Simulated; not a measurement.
# BiB: how the settings move a single-point run, part 2 of 2

Question: which choices in the input matter for BiB? The cell is built on a prototype (rocksalt) and needn't be the phase found in nature.

Reference level DFT, PBEsol, plane waves, PAW. Earlier steps stand in the parts before.

### 8 Changing settings: ecutwfc 200

File input.yaml:

```yaml
crystal:
  lattice:
    - [0.0, 2.6268329274, 2.6268329274]
    - [2.6268329274, 0.0, 2.6268329274]
    - [2.6268329274, 2.6268329274, 0.0]
  atoms:
    - { symbol: B, position: [0.0, 0.0, 0.0] }
    - { symbol: Bi, position: [0.5, 0.5, 0.5] }
kpoints:
  mp_grid: { grid: [6, 6, 6] }
hamiltonian:
  xc: pbesol
scf:
  occupations: { method: fermi_dirac, width: 0.02 }
  n_extra_bands: 4
output:
  forces: true
  stress: true
  eigenvalues: true
basis:
  ecutwfc: 200
```

The run is started by

```sh
$ dft run input.yaml --threads 4 --pin off --max-ram 3686MiB --backend cpu --events-out ev --progress --plain --runs-dir out
```

The program printed:

```text
Warning: basis.ecutwfc = 200 eV is below the records' recommended 420 eV, and the density's cutoff is lower with it unless basis.ecutrho_ratio is high enough to keep the records' density cutoff: compare with a run at a higher cutoff
Warning: RAYON_NUM_THREADS=4 ignored (pool sized by the plan → 4); use --threads N
scf.n_extra_bands = 4 over 9 filled bands (N_el = 18.0): the run solves 13 bands
Engine: dft, aarch64-unknown-linux-gnu
Pseudopotentials: kind: paw
Pseudopotential: B, paw, valence charge 3, recommended cutoff 420 eV (normal), B.paw
Pseudopotential: Bi, paw, valence charge 15, recommended cutoff 420 eV (normal), Bi.paw
Functional definition: PBEsol
  exchange = pbesol_x
  correlation = pbesol_c
Crystal: 2 atoms, lattice volume = 36.252 Å³
Basis set: ecut = 200 eV, 259 PW (Γ), exchange–correlation on 36×36×36 points (8 copies of the dense FFT grid, shifted against one another)
Bands: 13, of which v1, the nominal top of the filled ones, is band 9 counted from 1 (8 counted from 0)
Symmetry: 48 space group operations
Space group: Fm-3m (ITA 225), of the structure as read, at distance tolerance 3.3e-5 Å
k-points: 16 of 216
Non-local potential: B, projectors of the file, l = 0: 2, l = 1: 2, l = 2: 1
Non-local potential: Bi, projectors of the file, l = 0: 2, l = 1: 2, l = 2: 2, l = 3: 2
PAW form: soft (Blöchl's): semilocal exchange-correlation on the pseudo side does not see the compensation charge
PAW frozen core: B, regenerated for the run's functional, and the local potential with it (the file was generated under x = pbe(κ = 0.804, μ = 0.2195149727645171), c = pbe(β = 0.06672455060314922))
PAW frozen core: Bi, regenerated for the run's functional, and the local potential with it (the file was generated under x = pbe(κ = 0.804, μ = 0.2195149727645171), c = pbe(β = 0.06672455060314922))
PAW one-centre angular grid: B, 110 points (default); XC on 64 Gauss nodes
PAW one-centre angular grid: Bi, 590 points (default); XC on 64 Gauss nodes
Initial density: superposition of atomic densities (neutral atoms: chi_scale 0, normalization atom), corrected by the library's trained network
Initial wavefunctions: pseudopotential atomic-orbital guess
Functional: x = pbesol(κ = 0.804, μ = 0.12345679012345678), c = pbesol(β = 0.046)
SCF iter   1: F=—  HF=-12383.344010 eV  |F-HF|=—  |Δ(HF+E_count)|=         —  Δρ=5.98e-2  dr2=6.00e-1  ethr=1.77e-3  ⟨swp⟩=4.1  Hψ=997  notcnv=0
preconditioner: auto → none  [insulator: Δε(μ)=0.121 eV  Ē_g=19.261 eV  σ=0.020 eV  W_gap=0.66  n_scr=14 (ndim 8)  ℏωp=26.2 eV  f_vac=0.000  D(μ)=1.93/eV (n_scr^D=14)  ε∞_Penn≈2.8]
SCF iter   2: F=—  HF=-12383.048004 eV  |F-HF|=—  |Δ(HF+E_count)|=   2.96e-1  Δρ=1.96e-2  dr2=4.65e-2  ethr=1.77e-3  ⟨swp⟩=2.0  Hψ=541  notcnv=0  defer=3
SCF iter   3: F=—  HF=-12383.037983 eV  |F-HF|=—  |Δ(HF+E_count)|=   1.00e-2  Δρ=4.72e-3  dr2=2.46e-3  ethr=2.58e-4  ⟨swp⟩=3.0  Hψ=410  notcnv=0  defer=3
SCF iter   4: F=—  HF=-12383.038531 eV  |F-HF|=—  |Δ(HF+E_count)|=   5.48e-4  Δρ=4.38e-4  dr2=5.80e-5  ethr=1.36e-5  ⟨swp⟩=2.0  Hψ=329  notcnv=0  defer=3
SCF iter   5: F=—  HF=-12383.038495 eV  |F-HF|=—  |Δ(HF+E_count)|=   3.61e-5  Δρ=2.24e-5  dr2=1.21e-7  ethr=3.22e-7  ⟨swp⟩=1.9  Hψ=244  notcnv=0  defer=3
SCF iter   6: F=-12383.038495 eV  HF=-12383.038495 eV  |F-HF|=3.09e-11  |Δ(HF+E_count)|=   1.52e-8  Δρ=1.76e-6  dr2=6.03e-10  ethr=5.56e-10  ⟨swp⟩=5.2  Hψ=796  notcnv=0
SCF 1 converged in 6 iterations: F = -12383.038495 eV  dr2 = 6.03e-10
SCF converged after 6 iterations
Free energy (F): -12383.038495 eV
Harris-Foulkes:  -12383.038495 eV  (|F-HF|=3.09e-11)
Internal energy: -12383.035489 eV  (E = F + TS)
E sigma→0 (E₀):  -12383.036992 eV
Entropy (-TS):   -0.003006 eV (-1.503 meV/atom)
Fermi energy:    12.360416 eV
--- Per-component energies (eV) ---
  E_band       = -57.751108
  E_kinetic    = 376.642142
  E_local      = -1358.892254  (includes V_loc(G=0)·N_el)
  E_nonlocal   = 536.972232
  E_hartree    = 426.673031
  E_xc         = -186.993885
  E_vxc        = -188.049399  (∫ρ·V_xc dr)
  E_paw        = -10572.840365  (= ΣΔE_a)
  E_vpaw       = -277.761763  (= ΣTr[D̂ρ^β])
  E_aug_tail   = -0.008967  (compensation charges beyond the density's cutoff)
  E_ewald      = -1604.691886
  E_core_change = 0.104463  (= ΣΔE_core)
  E_smearing   = -0.003006  (= −TS)
  E_closure    = -0.000000  (closes the sum)
  Σ components = -12383.038495   (vs F -12383.038495, Δ=0.00e0)
--- Forces (eV/Å), atoms counted from 1 ---
  atom   1  B     -0.00000000    -0.00000000     0.00000000
  atom   2  Bi     0.00000000     0.00000000    -0.00000000
  max |Σ_I F_I| component: 6.62e-29 eV/Å
--- Stress (GPa, compression-positive) ---
       -2.443358      -0.000000       0.000000
       -0.000000      -2.443358      -0.000000
        0.000000      -0.000000      -2.443358
  P = ⅓ Tr σ = -2.4434 GPa (-24.434 kbar)
--- Band table (eV; the first three rows and the last of 16) ---
  k-point 0: bands = ["-11.4953", "-11.4953", "-11.4953", "-11.2481", "-11.2481", "-2.2530", "12.0804", "12.1991", "12.1991", "12.1991", "18.8307", "18.8307", "18.8307"]
  k-point 1: bands = ["-11.1134", "-11.1134", "-10.9774", "-10.7194", "-10.7194", "-1.8215", "9.0506", "12.3843", "12.3843", "14.1442", "17.3418", "17.4265", "17.4265"]
  k-point 2: bands = ["-11.1074", "-11.0629", "-11.0629", "-10.8152", "-10.8152", "-0.6136", "5.7247", "12.7253", "12.7253", "14.6463", "15.3957", "15.3957", "15.7786"]
  k-point 15: bands = ["-11.1868", "-11.0061", "-10.9992", "-10.8485", "-10.7709", "1.5804", "6.2156", "6.6735", "8.2591", "12.6675", "17.7712", "17.7934", "20.5373"]
```

It took 0.67 s on 4 threads of Arm Neoverse N1, shared host; peak memory 0.25 GiB.

Changing the cutoff moves the energy by +4.65 eV/atom, and the pressure goes from -2.1 to -2.4 GPa. The lower cutoff gives the higher energy: the smaller basis describes the state less well. The log warns that the cutoff is under what these potentials recommend, so the shift is basis error.

### 9 Variant: mixing.ndim 1

File input.yaml:

```yaml
crystal:
  lattice:
    - [0.0, 2.6268329274, 2.6268329274]
    - [2.6268329274, 0.0, 2.6268329274]
    - [2.6268329274, 2.6268329274, 0.0]
  atoms:
    - { symbol: B, position: [0.0, 0.0, 0.0] }
    - { symbol: Bi, position: [0.5, 0.5, 0.5] }
kpoints:
  mp_grid: { grid: [6, 6, 6] }
hamiltonian:
  xc: pbesol
scf:
  occupations: { method: fermi_dirac, width: 0.02 }
  n_extra_bands: 4
  mixing: { ndim: 1 }
  max_iter: 71
output:
  forces: true
  stress: true
  eigenvalues: true
```

The run is started by

```sh
$ dft run input.yaml --threads 4 --pin off --max-ram 3686MiB --backend cpu --events-out ev --progress --plain --runs-dir out
```

The program printed:

```text
Warning: RAYON_NUM_THREADS=4 ignored (pool sized by the plan → 4); use --threads N
scf.n_extra_bands = 4 over 9 filled bands (N_el = 18.0): the run solves 13 bands
[... 7 set-up lines as earlier in the session ...]
Crystal: 2 atoms, lattice volume = 36.252 Å³
Basis set: ecut = 420 eV, 725 PW (Γ), exchange–correlation on 50×50×50 points (8 copies of the dense FFT grid, shifted against one another)
Bands: 13, of which v1, the nominal top of the filled ones, is band 9 counted from 1 (8 counted from 0)
[... 2 set-up lines as earlier in the session ...]
k-points: 16 of 216
[... 10 set-up lines as earlier in the session ...]
SCF iter   1: F=—  HF=-12392.345812 eV  |F-HF|=—  |Δ(HF+E_count)|=         —  Δρ=5.45e-3  dr2=1.80e-2  ethr=1.77e-3  ⟨swp⟩=5.8  Hψ=1069  notcnv=0
preconditioner: auto → Resta (q_TF=auto, 2.428 Å⁻¹)  ε∞=2.8  [insulator: Δε(μ)=0.102 eV  Ē_g=19.524 eV  σ=0.020 eV  W_gap=0.55  n_scr=14 (ndim 1)  ℏωp=26.2 eV  f_vac=0.000  D(μ)=1.83/eV (n_scr^D=14)  ε∞_Penn≈2.8]
SCF iter   2: F=—  HF=-12392.340207 eV  |F-HF|=—  |Δ(HF+E_count)|=   5.60e-3  Δρ=1.83e-3  dr2=1.64e-3  ethr=1.00e-4  ⟨swp⟩=2.1  Hψ=404  notcnv=0  defer=3
SCF iter   3: F=—  HF=-12392.339856 eV  |F-HF|=—  |Δ(HF+E_count)|=   3.51e-4  Δρ=7.92e-4  dr2=3.03e-4  ethr=9.13e-6  ⟨swp⟩=2.2  Hψ=298  notcnv=0  defer=3
SCF iter   4: F=—  HF=-12392.339824 eV  |F-HF|=—  |Δ(HF+E_count)|=   3.17e-5  Δρ=4.31e-4  dr2=8.48e-5  ethr=1.68e-6  ⟨swp⟩=1.0  Hψ=205  notcnv=0  defer=3
SCF iter   5: F=—  HF=-12392.339813 eV  |F-HF|=—  |Δ(HF+E_count)|=   1.11e-5  Δρ=2.60e-4  dr2=2.90e-5  ethr=4.71e-7  ⟨swp⟩=1.0  Hψ=205  notcnv=0  defer=3
SCF iter   6: F=—  HF=-12392.339815 eV  |F-HF|=—  |Δ(HF+E_count)|=   2.07e-6  Δρ=1.62e-4  dr2=1.08e-5  ethr=1.61e-7  ⟨swp⟩=1.0  Hψ=205  notcnv=0  defer=3
SCF iter   7: F=—  HF=-12392.339816 eV  |F-HF|=—  |Δ(HF+E_count)|=   1.13e-6  Δρ=1.02e-4  dr2=4.17e-6  ethr=5.99e-8  ⟨swp⟩=1.0  Hψ=205  notcnv=0  defer=3
SCF iter   8: F=—  HF=-12392.339817 eV  |F-HF|=—  |Δ(HF+E_count)|=   5.12e-7  Δρ=6.40e-5  dr2=1.64e-6  ethr=2.31e-8  ⟨swp⟩=1.0  Hψ=205  notcnv=0  defer=3
SCF iter   9: F=—  HF=-12392.339817 eV  |F-HF|=—  |Δ(HF+E_count)|=   2.23e-7  Δρ=4.04e-5  dr2=6.48e-7  ethr=9.09e-9  ⟨swp⟩=1.0  Hψ=205  notcnv=0  defer=3
SCF iter  10: F=—  HF=-12392.339817 eV  |F-HF|=—  |Δ(HF+E_count)|=   9.57e-8  Δρ=2.55e-5  dr2=2.58e-7  ethr=3.60e-9  ⟨swp⟩=1.0  Hψ=205  notcnv=0  defer=3
SCF iter  11: F=—  HF=-12392.339817 eV  |F-HF|=—  |Δ(HF+E_count)|=   4.09e-8  Δρ=1.61e-5  dr2=1.03e-7  ethr=1.43e-9  ⟨swp⟩=1.0  Hψ=205  notcnv=0  defer=3
iter 12 did not close the SCF: its close was put off for the readings that it lacked (scf_convergence_deferred on its scf_iter line)
SCF iter  12: F=-12392.339817 eV  HF=-12392.339817 eV  |F-HF|=1.10e-8  |Δ(HF+E_count)|=   1.75e-8  Δρ=1.02e-5  dr2=4.12e-8  ethr=5.72e-10  ⟨swp⟩=1.0  Hψ=205  notcnv=0  defer=3
iter 13 did not close the SCF: its close was put off for the readings that it lacked (scf_convergence_deferred on its scf_iter line)
SCF iter  13: F=-12392.339817 eV  HF=-12392.339817 eV  |F-HF|=4.67e-9  |Δ(HF+E_count)|=   7.17e-9  Δρ=6.46e-6  dr2=1.65e-8  ethr=2.29e-10  ⟨swp⟩=1.0  Hψ=205  notcnv=0  defer=3
iter 14 did not close the SCF: its close was put off for the readings that it lacked (scf_convergence_deferred on its scf_iter line)
SCF iter  14: F=-12392.339817 eV  HF=-12392.339817 eV  |F-HF|=1.99e-9  |Δ(HF+E_count)|=   2.80e-9  Δρ=4.09e-6  dr2=6.64e-9  ethr=9.18e-11  ⟨swp⟩=1.0  Hψ=205  notcnv=0  defer=3
iter 15 did not close the SCF: its close was put off for the readings that it lacked (scf_convergence_deferred on its scf_iter line)
SCF iter  15: F=-12392.339817 eV  HF=-12392.339817 eV  |F-HF|=8.39e-10  |Δ(HF+E_count)|=   1.34e-9  Δρ=2.60e-6  dr2=2.67e-9  ethr=3.69e-11  ⟨swp⟩=1.0  Hψ=205  notcnv=0  defer=3
SCF iter  16: F=-12392.339817 eV  HF=-12392.339817 eV  |F-HF|=3.55e-10  |Δ(HF+E_count)|=  5.57e-10  Δρ=1.65e-6  dr2=1.07e-9  ethr=1.48e-11  ⟨swp⟩=2.1  Hψ=535  notcnv=0
SCF 1 converged in 16 iterations: F = -12392.339817 eV  dr2 = 1.07e-9
SCF converged after 16 iterations
Free energy (F): -12392.339817 eV
Harris-Foulkes:  -12392.339817 eV  (|F-HF|=3.55e-10)
Internal energy: -12392.337761 eV  (E = F + TS)
E sigma→0 (E₀):  -12392.338789 eV
Entropy (-TS):   -0.002056 eV (-1.028 meV/atom)
Fermi energy:    12.074442 eV
--- Per-component energies (eV) ---
  E_band       = -55.110332
  E_kinetic    = 344.551229
  E_local      = -1380.122041  (includes V_loc(G=0)·N_el)
  E_nonlocal   = 576.469615
  E_hartree    = 437.505726
  E_xc         = -180.199382
  E_vxc        = -179.726689  (∫ρ·V_xc dr)
  E_paw        = -10585.955031  (= ΣΔE_a)
  E_vpaw       = -291.293845  (= ΣTr[D̂ρ^β])
  E_aug_tail   = -0.000454  (compensation charges beyond the density's cutoff)
  E_ewald      = -1604.691886
  E_core_change = 0.104463  (= ΣΔE_core)
  E_smearing   = -0.002056  (= −TS)
  E_closure    = 0.000000  (closes the sum)
  Σ components = -12392.339817   (vs F -12392.339817, Δ=0.00e0)
--- Forces (eV/Å), atoms counted from 1 ---
  atom   1  B     -0.00000000     0.00000000    -0.00000000
  atom   2  Bi     0.00000000    -0.00000000    -0.00000000
  max |Σ_I F_I| component: 8.73e-29 eV/Å
--- Stress (GPa, compression-positive) ---
       -2.090941       0.000000       0.000000
       -0.000000      -2.090941       0.000000
       -0.000000       0.000000      -2.090941
  P = ⅓ Tr σ = -2.0909 GPa (-20.909 kbar)
--- Band table (eV; the first three rows and the last of 16) ---
  k-point 0: bands = ["-10.7068", "-10.7068", "-10.7068", "-10.6785", "-10.6785", "-2.1684", "11.9746", "11.9746", "11.9746", "12.2230", "18.6475", "18.6475", "18.6475"]
  k-point 1: bands = ["-10.7045", "-10.7008", "-10.7008", "-10.6746", "-10.6746", "-1.7380", "8.9531", "12.0794", "12.0794", "14.0795", "17.1014", "17.2154", "17.2154"]
  k-point 2: bands = ["-10.7156", "-10.7156", "-10.7012", "-10.6395", "-10.6395", "-0.5137", "5.6400", "12.4884", "12.4884", "14.6203", "15.1569", "15.1569", "15.6459"]
  k-point 15: bands = ["-10.7489", "-10.7161", "-10.6562", "-10.6393", "-10.5994", "1.7738", "6.1800", "6.4445", "7.9953", "12.4894", "17.5344", "17.7341", "20.3096"]
```

Wall time 1.1 s (4 threads of Arm Neoverse N1, shared host); peak memory 0.28 GiB.

The changed mixing doesn't alter the result here (within 0.5 meV/atom). Cost: 16 SCF cycles against 6.

### 10 Comparison

What follows sums up all 2 parts.

```
                      run     ending                                     energy change  pressure (GPa)  gap (eV)  force (eV/Å)  cycles    time
                reference  converged                                                 0            -2.1      0.00          0.00       6  0.71 s
         1: dispersion d4  converged  -250.2 meV/atom (offset of the dispersion model)            -4.3      0.00          0.00       6  0.93 s
       2: dispersion d3bj  converged  -359.3 meV/atom (offset of the dispersion model)            -5.4      0.00          0.00       6  0.88 s
3: mp_grid.grid [8, 8, 1]  converged                                     +1.62 eV/atom             9.3      0.00          0.00       7  0.99 s
       4: n_extra_bands 0    refused                                                 -               -         -             -       -   0.2 s
           5: ecutwfc 200  converged                                     +4.65 eV/atom            -2.4      0.00          0.00       6  0.67 s
         6: mixing.ndim 1  converged                                      0.0 meV/atom            -2.1      0.00          0.00      16   1.1 s
```

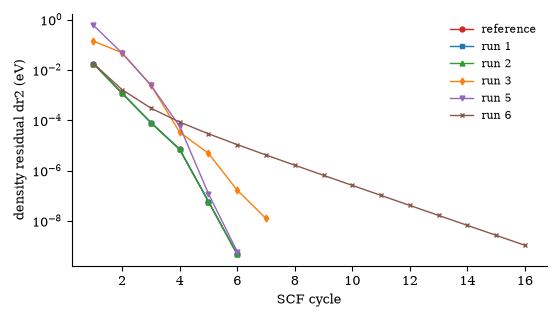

Residual by cycle in the longest SCF loop of each run; runs are numbered as in the table.

What this shows: Of the converged runs whose energies compare with the reference's, «ecutwfc 200» moves the energy most (+4.65 eV/atom). Run 5 ran under the cutoff that the potentials recommend, as the log warns, so basis error is mixed into its values, and swamps them where the cutoff is far short. 1 of the 6 altered inputs did not end normally.
